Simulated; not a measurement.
**Simulated STM of Co monolayer on Al(111), started antiferromagnetic**

Wanted: filled- and empty-state images of Co monolayer on Al(111), started antiferromagnetic.

Main program and level: unnamed code; plane-wave DFT, PBE, built-in PAW, in the first sound run; inputs show where later runs differ.

In doubt: warnings of the run leave room for a lower electronic state, so energies may not be the lowest and differences between runs may mislead.

## 1. Set-up

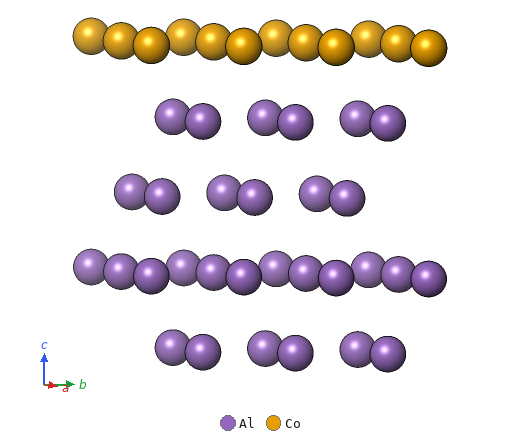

Start, viewed from the side, with the c axis up; aluminium purple, cobalt orange. 1×3×1 cells are drawn. Some periodic images of atoms are drawn too.

The cell holds 10 atoms: 8 Al and 2 Co. Cell: a = 5.728 Å, b = 2.864 Å, c = 26.353 Å, α = 90.0°, β = 90.0°, γ = 60.0°. Vacuum lies along c.

## 2. Relaxation

The structure is relaxed first, because levels and dipoles at a surface follow the positions of the outer atoms.

File input.yaml:

```yaml
crystal:
  lattice:
    - [5.7275649276, 0.0, 0.0]
    - [1.4318912319, 2.4801083646, 0.0]
    - [0.0, 0.0, 26.3530743609]
  atoms:
    - { symbol: Al, position: [0.33333333, 0.66666667, 0.3225430128] }
    - { symbol: Al, position: [0.83333333, 0.66666667, 0.3225430128] }
    - { symbol: Al, position: [0.0, 0.0, 0.4112715064] }
    - { symbol: Al, position: [0.5, 0.0, 0.4112715064] }
    - { symbol: Al, position: [0.16666667, 0.33333333, 0.5] }
    - { symbol: Al, position: [0.66666667, 0.33333333, 0.5] }
    - { symbol: Al, position: [0.33333333, 0.66666667, 0.5887284936] }
    - { symbol: Al, position: [0.83333333, 0.66666667, 0.5887284936] }
    - { symbol: Co, position: [0.0, 0.0, 0.6774569872], spin: 3.0 }
    - { symbol: Co, position: [0.5, 0.0, 0.6774569872], spin: -3.0 }
magnetization:
  spin_polarized: true
kpoints:
  mp_grid: { grid: [6, 11, 1] }
hamiltonian:
  xc: pbe
scf:
  occupations: { method: fermi_dirac, width: 0.1 }
  convergence: { dr2_threshold: 1.0e-08 }
efield:
  axis: 3
  dipole_correction: true
  ramp_position: 0.97
  ramp_width: 0.06
relax:
  f_tol: 0.015
  max_steps: 90
  constraints: [{ sites: [0, 1, 2, 3] }]
output:
  write_potential: true
  write_density: true
  volumetric_format: npy
```

The run is started by

```sh
$ dft run input.yaml --threads 2 --pin off --max-ram 3072MiB --backend cpu --events-out ev --progress --plain --runs-dir out
```

Numbers of over 12 decimals in the logs are rounded to 6 here.

The log of the run:

```text
Warning: crystal.symmetry: narrowed to the stabiliser of the k-point mesh — unitary ops 2 → 1; excluded 1 operation that carries a point of the 6×11×1 mesh (shift [0, 0, 0]) off the mesh (the run samples exactly the mesh kpoints.mp_grid names, as under crystal.symmetry.detect: false, and its converged state has the mesh's symmetry, not the crystal's; ε∞, the Born charges and the force constants of a linear response (`dielectric:` by the response, `phonons.method: dfpt`) are averaged over those of the crystal's operations that the state keeps within a tolerance, where `mesh_tensors`, `unaveraged_element` or `gamma_mean_max_change_ev_ang2` stands beside them; [rest of the remark cut]
Engine: dft, aarch64-unknown-linux-gnu
Pseudopotentials: kind: paw
Pseudopotential: Al, paw, valence charge 3, recommended cutoff 420 eV (normal), Al.paw
Pseudopotential: Co, paw, valence charge 17, recommended cutoff 420 eV (normal), Co.paw
Functional definition: PBE
  parameter kappa = 0.804
  parameter beta = 0.066725
  exchange = pbe_x(kappa = kappa, mu = beta*pi^2/3)
  correlation = pbe_c(beta = beta)
Crystal: 10 atoms, lattice volume = 374.345 Å³
Basis set: ecut = 420 eV, 7333 PW (Γ), exchange–correlation on 80×40×360 points (8 copies of the dense FFT grid, shifted against one another)
Bands: 42, of which v1, the nominal top of the filled ones, is band 29 counted from 1 (28 counted from 0)
Symmetry: 1 space group operations
k-points: 34 of 66 (time reversal used)
Non-local potential: Al, projectors of the file, l = 0: 2, l = 1: 2, l = 2: 1
Non-local potential: Co, projectors of the file, l = 0: 3, l = 1: 2, l = 2: 3, l = 3: 1
PAW form: soft (Blöchl's): semilocal exchange-correlation on the pseudo side does not see the compensation charge
PAW one-centre angular grid: Al, 110 points (default); XC on 64 Gauss nodes
PAW one-centre angular grid: Co, 590 points (default); XC on 64 Gauss nodes
Initial density: superposition of atomic densities (neutral atoms: chi_scale 0, normalization atom)
Starting moments: Σ|m| = 6 μB on 2 of 10 sites
Initial wavefunctions: pseudopotential atomic-orbital guess
Functional: x = pbe(κ = 0.804, μ = 0.219515), c = pbe(β = 0.066725)
SCF iter   1: F=—  HF=-14548.075592 eV  |F-HF|=—  |Δ(HF+E_count)|=         —  Δρ=1.39e-2 (↑1.39e-2 ↓1.39e-2)  dr2=1.34e1  dr2_m=3.42e-1  M=0.001 μB ∫|m|=5.316 μB  β_m=0.30  ethr=3.10e-3  p=-0.000 e·Å  D=-2.31e-7 V/Å  ΔV_dip=0.00 eV  dr2_dipole=3.49e-1  V_vac-E_F(+/−)=6.56/6.56 eV  ⟨swp⟩=11.6  Hψ=16121  notcnv=0  defer=38
Mixer restart at iter 1: flushing history
efield: sawtooth ramp at fractional position 0.9700 (set: `efield.ramp_position`, or a place that a band, a saddle search or an elastic batch's reference lends), width 0.0600; the density the first Hamiltonian is built on has a dipole p = -0.000 e·Å; the dipole correction subtracts the counter field D = -2.31e-7 V/Å, which shifts the + side's vacuum level by +0.00 eV against the − side's; the planar-averaged density in the ramp window peaks in size at 5.1e-6 e/Å³
preconditioner: auto → LDOS  [metal: Δε(μ)=0.018 eV  Ē_g=5.838 eV  σ=0.100 eV  W_gap=0.05  n_scr=42 (ndim 8)  ℏωp=12.4 eV  f_vac=0.473  D(μ)=10.61/eV (n_scr^D=58)]
spin=Collinear: LDOS preconditioning applied to the charge; magnetization (m = ρ↑ − ρ↓) channel mixes plain (no charge-response kernel on spin).
SCF iter   2: F=—  HF=-14547.987402 eV  |F-HF|=—  |Δ(HF+E_count)|=   8.82e-2  Δρ=1.28e-2 (↑1.28e-2 ↓1.28e-2)  dr2=5.77e0  dr2_m=3.75e-1  M=0.000 μB ∫|m|=5.150 μB  β_m=0.65  ethr=3.10e-3  p=-0.016 e·Å  D=-7.86e-3 V/Å  ΔV_dip=0.21 eV  dr2_dipole=7.18e-2  V_vac-E_F(+/−)=6.00/5.80 eV  ⟨swp⟩=3.1  Hψ=4603  notcnv=0  defer=50
density mixer auto → msr1: a metal under ldos (density of states about μ 1.83 of a free-electron gas's, 42 screened modes)
SCF iter   3: F=—  HF=-14548.301126 eV  |F-HF|=—  |Δ(HF+E_count)|=   3.14e-1  Δρ=9.62e-3 (↑9.61e-3 ↓9.62e-3)  dr2=2.07e-1  dr2_m=2.53e-1  M=-0.000 μB ∫|m|=4.532 μB  β_m=0.82  ethr=3.10e-3  p=-0.061 e·Å  D=-2.93e-2 V/Å  ΔV_dip=0.77 eV  dr2_dipole=4.48e-2  V_vac-E_F(+/−)=4.85/4.08 eV  ⟨swp⟩=4.0  Hψ=5996  notcnv=0  defer=58
SCF iter   4: F=—  HF=-14548.554404 eV  |F-HF|=—  |Δ(HF+E_count)|=         —  Δρ=1.03e-2 (↑1.03e-2 ↓1.03e-2)  dr2=5.37e-1  dr2_m=3.52e-1  M=-0.000 μB ∫|m|=4.073 μB  β_m=0.82  ethr=3.57e-4  p=-0.043 e·Å  D=-2.07e-2 V/Å  ΔV_dip=0.55 eV  dr2_dipole=2.49e-1  V_vac-E_F(+/−)=4.69/4.14 eV  ⟨swp⟩=2.7  Hψ=6112  notcnv=0  defer=72
SCF iter   5: F=—  HF=-14548.567266 eV  |F-HF|=—  |Δ(HF+E_count)|=   1.29e-2  Δρ=4.88e-3 (↑4.86e-3 ↓4.88e-3)  dr2=3.24e-1  dr2_m=1.90e-3  M=0.000 μB ∫|m|=3.951 μB  β_m=0.73  ethr=3.57e-4  p=-0.036 e·Å  D=-1.75e-2 V/Å  ΔV_dip=0.46 eV  dr2_dipole=9.38e-2  V_vac-E_F(+/−)=4.55/4.09 eV  ⟨swp⟩=2.7  Hψ=4711  notcnv=0  defer=79
SCF iter   6: F=—  HF=-14548.524303 eV  |F-HF|=—  |Δ(HF+E_count)|=   4.30e-2  Δρ=1.74e-3 (↑1.74e-3 ↓1.73e-3)  dr2=9.24e-3  dr2_m=7.83e-3  M=0.000 μB ∫|m|=3.960 μB  β_m=0.75  ethr=3.57e-4  p=-0.042 e·Å  D=-2.01e-2 V/Å  ΔV_dip=0.53 eV  dr2_dipole=1.79e-4  V_vac-E_F(+/−)=4.66/4.13 eV  ⟨swp⟩=2.9  Hψ=5037  notcnv=0  defer=76
SCF iter   7: F=—  HF=-14548.523902 eV  |F-HF|=—  |Δ(HF+E_count)|=   4.01e-4  Δρ=4.91e-4 (↑4.89e-4 ↓4.91e-4)  dr2=2.03e-3  dr2_m=1.45e-4  M=0.000 μB ∫|m|=3.986 μB  β_m=0.72  ethr=1.59e-5  p=-0.042 e·Å  D=-2.02e-2 V/Å  ΔV_dip=0.53 eV  dr2_dipole=2.22e-4  V_vac-E_F(+/−)=4.64/4.11 eV  ⟨swp⟩=2.9  Hψ=5808  notcnv=0  defer=75
SCF iter   8: F=—  HF=-14548.523999 eV  |F-HF|=—  |Δ(HF+E_count)|=   9.68e-5  Δρ=1.64e-4 (↑1.62e-4 ↓1.64e-4)  dr2=1.59e-4  dr2_m=5.91e-5  M=-0.000 μB ∫|m|=3.984 μB  β_m=0.86  ethr=3.49e-6  p=-0.042 e·Å  D=-2.02e-2 V/Å  ΔV_dip=0.53 eV  dr2_dipole=7.75e-5  V_vac-E_F(+/−)=4.64/4.11 eV  ⟨swp⟩=2.1  Hψ=4030  notcnv=0  defer=76
SCF iter   9: F=—  HF=-14548.524182 eV  |F-HF|=—  |Δ(HF+E_count)|=   1.83e-4  Δρ=1.17e-4 (↑1.06e-4 ↓1.17e-4)  dr2=2.08e-4  dr2_m=3.60e-5  M=0.000 μB ∫|m|=3.987 μB  β_m=0.90  ethr=2.74e-7  p=-0.042 e·Å  D=-2.02e-2 V/Å  ΔV_dip=0.53 eV  dr2_dipole=9.18e-5  V_vac-E_F(+/−)=4.64/4.11 eV  ⟨swp⟩=2.0  Hψ=5036  notcnv=0  defer=75
SCF iter  10: F=—  HF=-14548.524201 eV  |F-HF|=—  |Δ(HF+E_count)|=   1.80e-5  Δρ=7.64e-5 (↑7.64e-5 ↓6.47e-5)  dr2=7.96e-5  dr2_m=1.51e-5  M=-0.000 μB ∫|m|=3.988 μB  β_m=0.93  ethr=2.74e-7  p=-0.042 e·Å  D=-2.01e-2 V/Å  ΔV_dip=0.53 eV  dr2_dipole=3.89e-5  V_vac-E_F(+/−)=4.64/4.11 eV  ⟨swp⟩=1.2  Hψ=2902  notcnv=0  defer=75
[...]
SCF iter   8: F=—  HF=-14549.670887 eV  |F-HF|=—  |Δ(HF+E_count)|=   1.65e-6  Δρ=2.59e-5 (↑2.58e-5 ↓2.59e-5)  dr2=3.80e-6  dr2_m=1.58e-6  M=-0.000 μB ∫|m|=2.204 μB  β_m=0.90  ethr=2.50e-8  p=-0.041 e·Å  D=-1.98e-2 V/Å  ΔV_dip=0.52 eV  dr2_dipole=1.45e-6  V_vac-E_F(+/−)=4.51/3.98 eV  ⟨swp⟩=2.0  Hψ=3618  notcnv=0  defer=102
SCF iter   9: F=—  HF=-14549.670887 eV  |F-HF|=—  |Δ(HF+E_count)|=   3.75e-7  Δρ=2.21e-5 (↑2.21e-5 ↓2.16e-5)  dr2=3.51e-6  dr2_m=1.21e-6  M=-0.000 μB ∫|m|=2.205 μB  β_m=0.95  ethr=6.55e-9  p=-0.041 e·Å  D=-1.98e-2 V/Å  ΔV_dip=0.52 eV  dr2_dipole=1.31e-6  V_vac-E_F(+/−)=4.51/3.98 eV  ⟨swp⟩=1.5  Hψ=3100  notcnv=0  defer=102
SCF iter  10: F=—  HF=-14549.670887 eV  |F-HF|=—  |Δ(HF+E_count)|=   4.59e-7  Δρ=6.79e-6 (↑6.79e-6 ↓6.00e-6)  dr2=8.02e-7  dr2_m=5.97e-8  M=0.000 μB ∫|m|=2.206 μB  β_m=0.77  ethr=6.05e-9  p=-0.041 e·Å  D=-1.98e-2 V/Å  ΔV_dip=0.52 eV  dr2_dipole=3.42e-7  V_vac-E_F(+/−)=4.51/3.98 eV  ⟨swp⟩=2.1  Hψ=3872  notcnv=0  defer=102
SCF iter  11: F=—  HF=-14549.670887 eV  |F-HF|=—  |Δ(HF+E_count)|=   9.21e-8  Δρ=4.49e-6 (↑3.52e-6 ↓4.49e-6)  dr2=1.04e-7  dr2_m=4.40e-8  M=-0.000 μB ∫|m|=2.206 μB  β_m=0.82  ethr=1.38e-9  p=-0.041 e·Å  D=-1.97e-2 V/Å  ΔV_dip=0.52 eV  dr2_dipole=4.89e-8  V_vac-E_F(+/−)=4.51/3.98 eV  ⟨swp⟩=2.2  Hψ=4006  notcnv=0  defer=102
SCF iter  12: F=—  HF=-14549.670887 eV  |F-HF|=—  |Δ(HF+E_count)|=   3.33e-8  Δρ=2.02e-6 (↑7.47e-7 ↓2.02e-6)  dr2=1.86e-8  dr2_m=2.15e-9  M=-0.000 μB ∫|m|=2.206 μB  β_m=0.75  ethr=1.79e-10  p=-0.041 e·Å  D=-1.97e-2 V/Å  ΔV_dip=0.52 eV  dr2_dipole=1.88e-9  V_vac-E_F(+/−)=4.51/3.98 eV  ⟨swp⟩=2.3  Hψ=4552  notcnv=0  defer=102
SCF iter  13: F=—  HF=-14549.670887 eV  |F-HF|=—  |Δ(HF+E_count)|=   1.76e-8  Δρ=7.93e-7 (↑7.93e-7 ↓3.89e-7)  dr2=2.22e-9  dr2_m=5.38e-10  M=-0.000 μB ∫|m|=2.206 μB  β_m=0.69  ethr=3.21e-11  p=-0.041 e·Å  D=-1.97e-2 V/Å  ΔV_dip=0.52 eV  dr2_dipole=1.72e-10  V_vac-E_F(+/−)=4.51/3.98 eV  ⟨swp⟩=2.5  Hψ=4662  notcnv=0  defer=102
SCF iter  14: F=-14549.670887 eV  HF=-14549.670887 eV  |F-HF|=1.68e-9  |Δ(HF+E_count)|=   8.21e-9  Δρ=2.70e-7 (↑2.16e-7 ↓2.70e-7)  dr2=5.75e-10  dr2_m=6.11e-11  M=-0.000 μB ∫|m|=2.206 μB  ethr=3.83e-12  p=-0.041 e·Å  D=-1.97e-2 V/Å  ΔV_dip=0.52 eV  dr2_dipole=3.51e-12  V_vac-E_F(+/−)=4.51/3.98 eV  ⟨swp⟩=6.0  Hψ=16833  notcnv=0
SCF 6 converged in 14 iterations: F = -14549.670887 eV  dr2 = 5.75e-10
relax step   6: F+E_penalty+E_count = -14549.67088735 eV  Δ(F+E_penalty+E_count) = -9.435e-3 eV  max|allowed force component| = 5.702e-3 eV/Å  Δτ_max = 0.0615 Å  (14 SCF iters, accepted)
NSCF: frozen V_eff on 34 k-points
the band table was solved once a step of the walk had ended and its energy, with any forces and stress, was formed, with the checks that follow a solve (17778 applications of the Hamiltonian). They found nothing against the state; the energy, forces and stress were not computed again (output.eigenvalues in the input reference)
WARN: The output density's exchange-correlation potential varies sharply where the density is thin. Do not read a vacuum level from v_tot or v_xc, or from such a field of the output density. On a cell that repeats whose density bears no net charge and no dipole along the vacuum's axis use v_es (v_loc + v_h of the components); under efield.dipole_correction with no amplitude use v_es + v_field, which holds any externa [...]
WARN: an SCF from ferromagnetic starting moments (0.00, 0.00, 0.00, 0.00, 0.00, 0.00, 0.00, 0.00, -3.00, -3.00 Bohr magnetons, atom by atom) was not made, by what the run has read of turns of its moments that order reads lower: the deck asks for what bars it, or types moments that do (magnetization.spin_polarized, in the input reference, names some of the keys), or the run goes by scf.lower_state_search: light, the default, which as a rule tries one only behind a close that has lost an order of both signs, or on which an open d or half-filled 4f shell of a PAW file has lost a moment that was set nearer to Hund's than to what is left; [rest of the remark cut]
SCF converged after 14 iterations
Magnetization: -0.0000 μB (29.0000 up, 29.0000 down)
Absolute magnetization: 2.2084 μB (∫|ρ↑−ρ↓|, with the PAW one-centre terms)
Spin contamination: 0.6171 ħ² per cell (⟨S²⟩ above its minimum at these occupations)
Per-site moments (μB) at R_I (Å): [(0.00526884, 1.181310), (-0.00526883, 1.181310), (-0.00131096, 1.164352), (0.00131093, 1.164352), (-0.00373847, 1.164352), (0.0037385, 1.164352), (0.00856721, 0.987418), (-0.00856693, 0.987417), (0.928851, 0.987417), (-0.928866, 0.987418)]
Free energy (F): -14549.670887 eV
Harris-Foulkes:  -14549.670887 eV  (|F-HF|=1.68e-9)
Internal energy: -14549.428013 eV  (E = F + TS)
E sigma→0 (E₀):  -14549.549450 eV
Entropy (-TS):   -0.242875 eV (-24.287 meV/atom)
Fermi energy:    1.373040 eV
Dipole field:    D = -0.019747 V/Å  (p = -0.040851 e·Å, saw-weighted, corrected)
Work function:   Φ+ = 4.5053 eV   Φ− = 3.9849 eV
Levels:          The Fermi level and band energies are counted from a zero that moves with the ramp; work functions are not
--- Per-component energies (eV) ---
  E_band       = -1121.402946
  E_kinetic    = 1083.869402
  E_local      = -47592.247528  (includes V_loc(G=0)·N_el)
  E_nonlocal   = 1003.668764
  E_hartree    = 23017.928765
  E_xc         = -629.490643
  E_vxc        = -633.179561  (∫ρ·V_xc dr)
  E_paw        = -6777.383648  (= ΣΔE_a)
  E_vpaw       = -1021.509924  (= ΣTr[D̂ρ^β])
  E_aug_tail   = 0.000129  (compensation charges beyond the density's cutoff)
  E_efield     = 0.000403  (sawtooth field / dipole correction)
  E_vefield    = 2.138552  (∫n·V_field dr)
  E_ewald      = 15344.226343
  E_smearing   = -0.242875  (= −TS)
  E_closure    = 0.000000  (closes the sum)
  Σ components = -14549.670887   (vs F -14549.670887, Δ=0.00e0)
--- Forces (eV/Å), atoms counted from 1 ---
  atom   1  Al    -0.00335766     0.00198612     0.00463720
  atom   2  Al    -0.00335724     0.00198589     0.00463695
  atom   3  Al     0.00802139    -0.00406037     0.00266196
  atom   4  Al     0.00802253    -0.00406101     0.00266242
  atom   5  Al    -0.00175696     0.00108244     0.00325982
  atom   6  Al    -0.00175787     0.00108296     0.00325563
  atom   7  Al     0.00028295    -0.00017540    -0.00487365
  atom   8  Al     0.00026101    -0.00016270    -0.00487231
  atom   9  Co    -0.00318233     0.00116277    -0.00567742
  atom  10  Co    -0.00317659     0.00115953    -0.00570156
  max |Σ_I F_I| component: 1.10e-5 eV/Å
--- Band table (eV; the first three rows and the last of 68) ---
  k-point 0 ↑: bands = [... 25 lower, 0.4132, 0.8777, 0.9282, 1.1175, 1.4125, 1.6889, 1.7526, 2.0707, ... 9 higher]
  k-point 1 ↑: bands = [... 25 lower, 0.6412, 0.7437, 0.9874, 1.1139, 1.3418, 1.6958, 2.0129, 2.3014, ... 9 higher]
  k-point 2 ↑: bands = [... 25 lower, 0.6895, 0.8068, 0.9783, 1.1718, 1.5031, 2.1756, 2.2970, 2.5132, ... 9 higher]
  k-point 33 ↓: bands = [... 25 lower, 0.5303, 0.6476, 0.9592, 1.1719, 1.4891, 1.7513, 2.0649, 2.1344, ... 9 higher]
--- Relaxed structure (6 steps of the walk, 6 accepted, 0 SCFs on fresh bases) ---
  F+E_penalty+E_count = -14549.67088735 eV   max|allowed force component| = 5.702e-3 eV/Å
  atoms:
    - { symbol: Al, position: [0.333333, 0.66666667, 0.3225430128] }
    - { symbol: Al, position: [0.833333, 0.66666667, 0.3225430128] }
    - { symbol: Al, position: [0.0, 0.0, 0.4112715064] }
    - { symbol: Al, position: [0.500000, 0.0, 0.4112715064] }
    - { symbol: Al, position: [0.168036, 0.333325, 0.498268] }
    - { symbol: Al, position: [0.668036, 0.333325, 0.498268] }
    - { symbol: Al, position: [0.337332, 0.665199, 0.587006] }
    - { symbol: Al, position: [0.837332, 0.665199, 0.587006] }
    - { symbol: Co, position: [0.00348203, -0.0010937, 0.652748] }
    - { symbol: Co, position: [0.503482, -0.00109408, 0.652749] }
```

Run time: 7.1 min. Hardware: 2 threads of Arm Neoverse V2, shared host; peak memory 1.1 GiB.

Step by step:

```
step  energy less that of the first step (eV)  largest force component (eV/Å)
   1                                   0.0000                          1.2910
   2                                  -0.7615                          1.0365
   3                                  -1.0661                          0.3141
   4                                  -1.1317                          0.1707
   5                                  -1.1372                          0.1446
   6                                  -1.1467                          0.0057
```

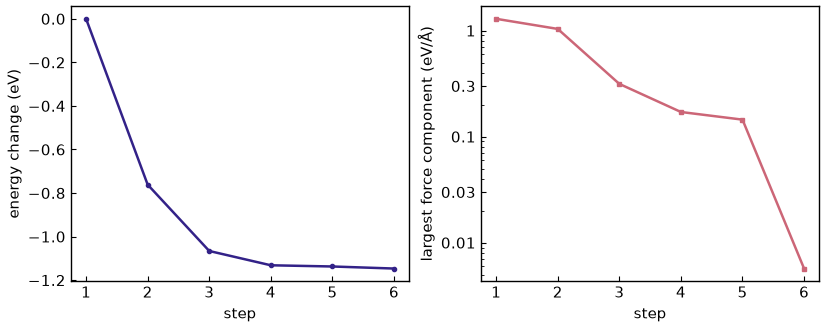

Energy and largest force along the relaxation.

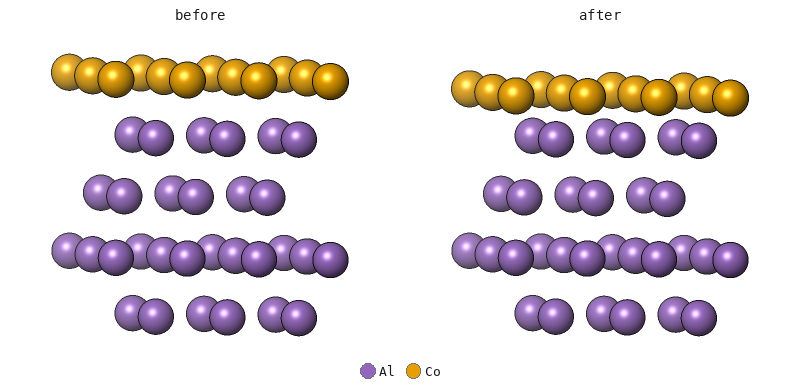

The structure before and after the relaxation, drawn at the same scale.

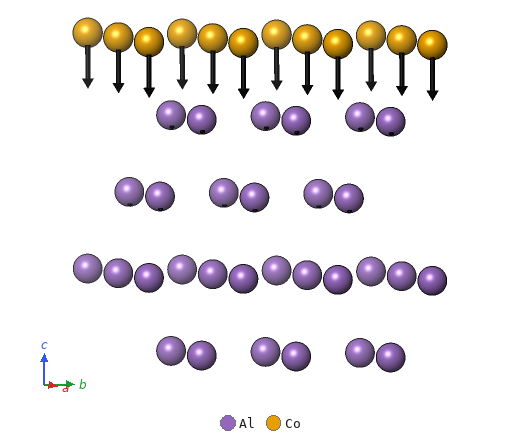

Displacements in the relaxation, exaggerated; the longest in the cell stands for 0.65 Å. 1×3×1 cells are drawn. Some periodic images of atoms are drawn too.

The atoms that moved most (Å):

```
atom     dx      dy      dz  length
 Co9  0.018  -0.003  -0.651   0.651
Co10  0.018  -0.003  -0.651   0.651
 Al8  0.021  -0.004  -0.045   0.050
 Al7  0.021  -0.004  -0.045   0.050
 Al5  0.008   0.000  -0.046   0.046
 Al6  0.008   0.000  -0.046   0.046
```

This step gave:

```
energy at zero smearing        : -14549.5495 eV
work function, upper face      : 4.505 eV
work function, lower face      : 3.985 eV
dipole along the normal        : -0.04085 e·Å
step between the vacuum levels : 0.5204 eV
```

Site moment by atom:

```
atom  site moment (μB)
 Al1             0.005
 Al2            -0.005
 Al3            -0.001
 Al4             0.001
 Al5            -0.004
 Al6             0.004
 Al7             0.009
 Al8            -0.009
 Co9             0.929
Co10            -0.929
```

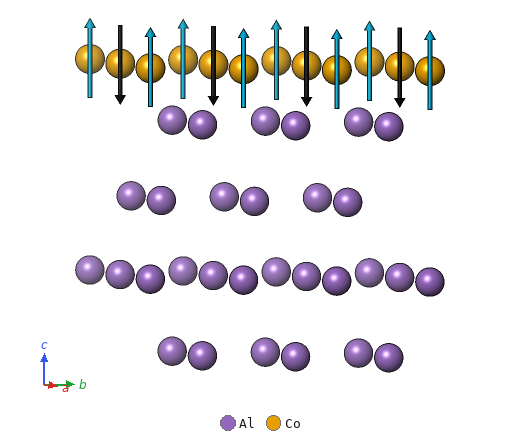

Site moment as arrows, the longest 0.929 μB. Up and down stand for the sign. Arrows give size and sign along the axis of quantisation, drawn up and down the page. The two directions have two colours. 1×3×1 cells are drawn. Some periodic images of atoms are drawn too.

The relaxation took 6 steps and lowered the energy by 1.1 eV; the largest force on the free atoms ends at 0.0057 eV/Å.

The work function of the upper face is 4.51 eV.

(Part 1 of 3 ends here.)

[Logs are printed without paths, hosts, clocks, repeated set-up lines and the standing remarks that a program may print on its own settings, such as how far it seeks lower states.]

[Hosts, paths, dates, database ids (printed as entryN), source tags and the programs' standing remarks are cut or masked in the printed files.]
